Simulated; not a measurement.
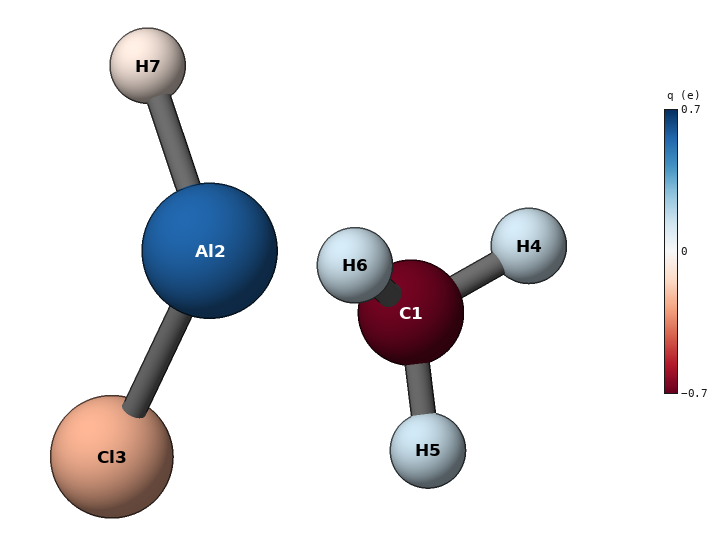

Atoms are coloured by their Mulliken charges. Geometry: relaxed with PBE0-D4/def2-TZVP with one coordinate held away from its value at the minimum. Properties computed with RKS PBE0-D4/def2-TZVP.

List the Mulliken charges.

| atom | value (e) |
| --- | --- |
| C1 | −0.68 |
| Al2 | 0.56 |
| Cl3 | −0.25 |
| H4 | 0.15 |
| H5 | 0.15 |
| H6 | 0.15 |
| H7 | −0.08 |

Mulliken values depend strongly on the basis set and can even reverse the polarity of a bond.

Cost: the run behind this (7 atoms in its input) took 26 s of wall time on 2 threads (processor not recorded). The program was a development build.
